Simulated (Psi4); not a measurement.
# A workflow on C3H6 (SMILES C1CC1)

Wanted: a structure relaxation (PBEh-3c/def2-mSVP), then the harmonic vibrations of C3H6. 

The results are computed with Psi4 1.11.

## 1. The molecule

C3H6: 9 atoms, total charge 0, spin state singlet. As SMILES, `C1CC1`. The coordinates come from a PBE0-D4/def2-TZVP relaxation. The run starts from this shape.

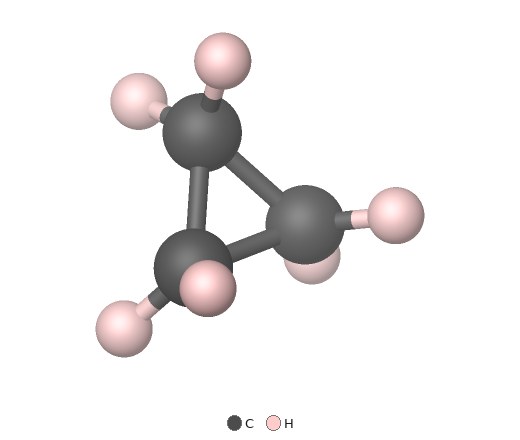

Viewed from a chosen angle; carbon dark grey, hydrogen pink.

## 2. A geometry optimisation at PBEh-3c/def2-mSVP (density fitting) (run 1)

Input file input.inp:

```
memory 1600 MB

molecule {
  C
  C 1 1.497075
  C 2 1.497084 1 60.00099
  H 1 1.0828 2 118.02411 3 107.88798
  H 1 1.082802 4 114.29079 3 145.4977
  H 2 1.082907 1 118.01788 4 -0.00628
  H 2 1.082771 6 114.2887 1 145.50236
  H 3 1.082841 2 118.01613 7 -0.00715
  H 3 1.082804 8 114.28477 2 -145.50006
}

set geom_maxiter 60

energy_value = opt('pbeh-3c')
print_variables()
```

Launch:

```sh
psi4 -i input.inp -o input.out -n 1
```

input.out:

```text
[...]
  Running in c1 symmetry.
[...]
  Nuclear repulsion =   76.073899816192110
[...]
  Multiplicity = 1
[...]
  Nalpha       = 12
  Nbeta        = 12
[...]
    Number of basis functions: 57
[...]
   @DF-RKS iter   1:  -117.44489777001736   -1.58803e-01   1.04354e-02 ADIIS/DIIS
[...]
   @DF-RKS iter   5:  -117.63384941886703   -6.72173e-12   5.50429e-09 DIIS
[...]
    Orbital Energies [Eh]
    ---------------------
    Doubly Occupied:
       1A    -10.434475     2A    -10.434088     3A    -10.434087
       4A     -0.945796     5A     -0.669584     6A     -0.669582
       7A     -0.556114     8A     -0.525063     9A     -0.412685
      10A     -0.412684    11A     -0.342225    12A     -0.342218
[...]
  @DF-RKS Final Energy:  -117.63384941886703
   => Energetics <=
    Nuclear Repulsion Energy =             76.0969522791098001
    One-Electron Energy =                -307.4474340251901481
    Two-Electron Energy =                 124.5608862091562372
    DFT Exchange-Correlation Energy =     -10.8530986682511479
    Empirical Dispersion Energy =           0.0088447863082132
    VV10 Nonlocal Energy =                  0.0000000000000000
    Total Energy =                       -117.6338494188670296
[...]
 Multipole Moments:
 ------------------------------------------------------------------------------------
     Multipole            Electronic (a.u.)      Nuclear  (a.u.)        Total (a.u.)
 ------------------------------------------------------------------------------------
 L = 1.  Multiply by 2.5417464519 to convert [e a0] to [Debye]
 Dipole X            :         -0.0000043            0.0000035           -0.0000008
 Dipole Y            :         -0.0000375            0.0000413            0.0000038
 Dipole Z            :          0.0000368           -0.0000376           -0.0000007
 Magnitude           :                                                    0.0000040
[...]
  -Total Gradient:
     Atom            X                  Y                   Z
    ------   -----------------  -----------------  -----------------
       1        0.000002719604     0.000104414992    -0.000190841756
       2       -0.000003454913     0.000110292654     0.000200854903
       3       -0.000003175549    -0.000217976986    -0.000000192806
       4        0.000037757037    -0.000024895348     0.000043414724
       5       -0.000039049693    -0.000024201080     0.000042806188
       6        0.000043351200    -0.000025829396    -0.000049446676
       7       -0.000038291276    -0.000024844837    -0.000043485425
       8       -0.000039876187     0.000054095885    -0.000001484402
       9        0.000040022524     0.000050312687     0.000000140979
[...]
    Final optimized geometry and variables:
    Molecular point group: c1
    Full point group: C1
    Geometry (in Angstrom), charge = 0, multiplicity = 1:
    C
    C             1    1.496562
    C             2    1.496552      1   60.000104
    H             1    1.081894      2  118.203196      3  108.036840
    H             1    1.081893      4  113.850861      3  145.434119
    H             2    1.081884      1  118.201985      4   -0.001238
    H             2    1.081894      6  113.851005      1  145.431726
    H             3    1.081889      2  118.203006      7   -0.003203
    H             3    1.081891      8  113.851565      2 -145.435134
  Variable Map:
[...]
```

On the terminal:

```text
Optimizer: Optimization complete!
```

Wall time 25 s (1 thread of Intel Xeon Platinum 8259CL at 2.50GHz (Skylake/Cascade Lake), shared host); peak memory 0.57 GiB.

Step by step:

| step | energy from the first frame kept (eV) | largest force (eV/Å) |
| --- | --- | --- |
| 0 | 0.0000 | 0.0527 |
| 1 | -0.0005 | 0.0418 |
| 2 | -0.0006 | 0.0118 |

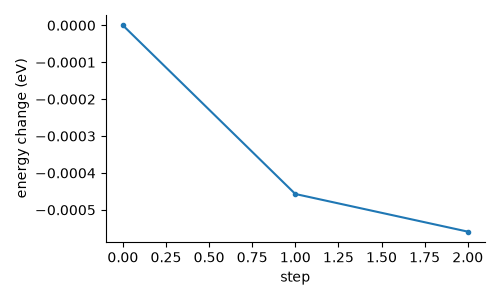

Energy along the run.

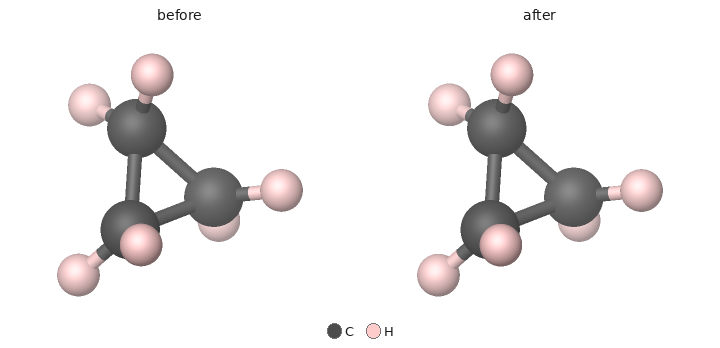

Before and after, at one scale.

After the run. Bond lengths: C1–C2 1.497 Å, C1–C3 1.497 Å, C2–C3 1.497 Å, C1–H4 1.082 Å, C1–H5 1.082 Å, C2–H6 1.082 Å, C2–H7 1.082 Å, C3–H8 1.082 Å, C3–H9 1.082 Å. Some angles: C1–C2–C3 60.0°, C2–C1–C3 60.0°, C1–C3–C2 60.0°, C1–C2–H6 118.2°, C1–C2–H7 118.2°, C3–C2–H6 118.2°, C3–C2–H7 118.2°, C2–C1–H4 118.2°, C2–C1–H5 118.2°, C3–C1–H4 118.2°.

## 3. The harmonic vibrations at PBEh-3c/def2-mSVP (density fitting) (run 2)

Input file c3h6.in:

```
memory 1600 mb

molecule geom {
  0 1
  C
  C 1 R2
  C 2 R3 1 A3
  H 1 R4 3 A4 2 D4
  H 1 R5 4 A5 2 D5
  H 2 R6 3 A6 1 D6
  H 2 R7 6 A7 1 D7
  H 3 R8 2 A8 6 D8
  H 3 R9 8 A9 1 D9

  R2 = 1.496562
  R3 = 1.496551
  A3 = 60.00012
  R4 = 1.081895
  A4 = 118.20401
  D4 = -108.03545
  R5 = 1.081893
  A5 = 113.8509
  D5 = -145.43366
  R6 = 1.081884
  A6 = 118.20444
  D6 = 108.03406
  R7 = 1.081894
  A7 = 113.85098
  D7 = 145.43177
  R8 = 1.081889
  A8 = 118.20304
  D8 = -143.9317
  R9 = 1.08189
  A9 = 113.8515
  D9 = 145.43262
  units angstrom
}

set t 400.0
set rotational_symmetry_number 6

result, w = frequencies('pbeh-3c', return_wfn=True)
print_variables()
```

Launch:

```sh
psi4 -n 1 c3h6.in c3h6.out
```

c3h6.out:

```text
[...]
  Running in c1 symmetry.
[...]
  Nuclear repulsion =   76.096961398574763
[...]
  Multiplicity = 1
[...]
  Nalpha       = 12
  Nbeta        = 12
[...]
    Number of basis functions: 57
[...]
   @DF-RKS iter   1:  -117.44477812879819   -1.55888e-01   1.04405e-02 ADIIS/DIIS
[...]
   @DF-RKS iter   8:  -117.63384871914776   -2.16005e-12   7.10787e-09 DIIS
[...]
    Orbital Energies [Eh]
    ---------------------
    Doubly Occupied:
       1A    -10.434475     2A    -10.434088     3A    -10.434087
       4A     -0.945797     5A     -0.669583     6A     -0.669582
       7A     -0.556114     8A     -0.525063     9A     -0.412686
      10A     -0.412684    11A     -0.342224    12A     -0.342218
[...]
  @DF-RKS Final Energy:  -117.63384871914776
   => Energetics <=
    Nuclear Repulsion Energy =             76.0969507464772903
    One-Electron Energy =                -307.4474309506283589
    Two-Electron Energy =                 124.5608846050011635
    DFT Exchange-Correlation Energy =     -10.8530979096446814
    Empirical Dispersion Energy =           0.0088447896468284
    VV10 Nonlocal Energy =                  0.0000000000000000
    Total Energy =                       -117.6338487191477640
[...]
 Multipole Moments:
 ------------------------------------------------------------------------------------
     Multipole            Electronic (a.u.)      Nuclear  (a.u.)        Total (a.u.)
 ------------------------------------------------------------------------------------
 L = 1.  Multiply by 2.5417464519 to convert [e a0] to [Debye]
 Dipole X            :         -0.0000048            0.0000040           -0.0000008
 Dipole Y            :         -0.0000348            0.0000395            0.0000046
 Dipole Z            :          0.0000365           -0.0000378           -0.0000013
 Magnitude           :                                                    0.0000049
[...]
  -Total Gradient:
     Atom            X                  Y                   Z
    ------   -----------------  -----------------  -----------------
       1       -0.000180482442     0.000104974926    -0.000189152101
       2        0.000180199092     0.000104146169     0.000201828725
       3       -0.000003831839    -0.000216194792    -0.000001237473
       4        0.000040150793     0.000005932952     0.000041119781
       5       -0.000035881875    -0.000054393254     0.000044876823
       6        0.000040248413    -0.000056116816    -0.000051495384
       7       -0.000041141727     0.000005844487    -0.000041432710
       8       -0.000039228442     0.000053806190     0.000137323170
       9        0.000039948425     0.000050374049    -0.000139276306
[...]
  ==> Harmonic Vibrational Analysis <==
[...]
  Freq [cm^-1]                 768.1305            768.2519            882.9173
[...]
  IR activ [km/mol]             0.0000              0.0000              0.8535
[...]
  Freq [cm^-1]                 937.6347            938.6308           1101.9857
[...]
  IR activ [km/mol]            25.7675             25.6947             11.2675
[...]
  Freq [cm^-1]                1253.9312           1253.9512           1270.6231
[...]
  IR activ [km/mol]             0.0000              0.0000              0.0000
[...]
  Freq [cm^-1]                1522.5799           1522.6381           1584.1822
[...]
  IR activ [km/mol]             2.7253              2.7216              0.0000
[...]
  Freq [cm^-1]                3219.9862           3220.0581           3228.9041
[...]
  IR activ [km/mol]            18.8806             18.8913              0.0003
[...]
  Freq [cm^-1]                3303.0948           3303.1501           3321.1407
[...]
  IR activ [km/mol]             0.0000              0.0000             20.2734
[...]
  Total E_0, Enthalpy at 0 [K]                                                         -117.54995716 [Eh]
[...]
  Total H, Enthalpy at  400.00 [K]                                                     -117.54330938 [Eh]
[...]
  Total G, Gibbs energy at  400.00 [K]                                                 -117.58202388 [Eh]
[...]
```

Run time: 6.2 min. Hardware: 1 thread of Intel Xeon Platinum 8259CL at 2.50GHz (Skylake/Cascade Lake), shared host; peak memory 0.55 GiB.

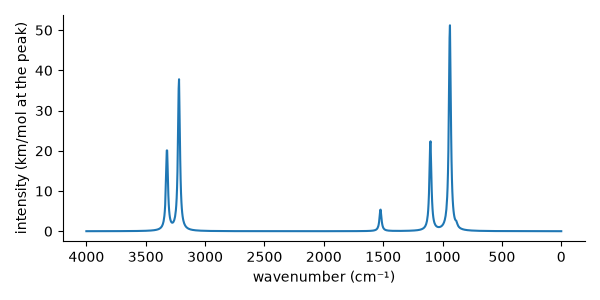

Harmonic infrared spectrum, unscaled, lines broadened by 10 cm⁻¹.

## 4. What came out

```
                                                                        quantity             value
                               run 1, PBEh-3c/def2-mSVP: total energy at the end     -117.63385 Eh
                                         run 1, PBEh-3c/def2-mSVP: dipole moment            0.00 D
                                           run 1, PBEh-3c/def2-mSVP: HOMO energy          -9.31 eV
                                           run 1, PBEh-3c/def2-mSVP: LUMO energy           4.10 eV
                                         run 1, PBEh-3c/def2-mSVP: HOMO–LUMO gap          13.41 eV
                            run 2, PBEh-3c/def2-mSVP: lowest harmonic wavenumber          768 cm⁻¹
                           run 2, PBEh-3c/def2-mSVP: highest harmonic wavenumber         3321 cm⁻¹
                                     run 2, PBEh-3c/def2-mSVP: zero-point energy      220.3 kJ/mol
run 2, PBEh-3c/def2-mSVP: ideal-gas entropy at 400 K (symmetry number 6 as used)  60.7 cal/(mol K)
```

What this shows: The optimisation (run 1, PBEh-3c/def2-mSVP) took 3 steps and changed the energy by -0.001 eV. All 21 modes (run 2, PBEh-3c/def2-mSVP) are real, so the shape is a minimum at this level.
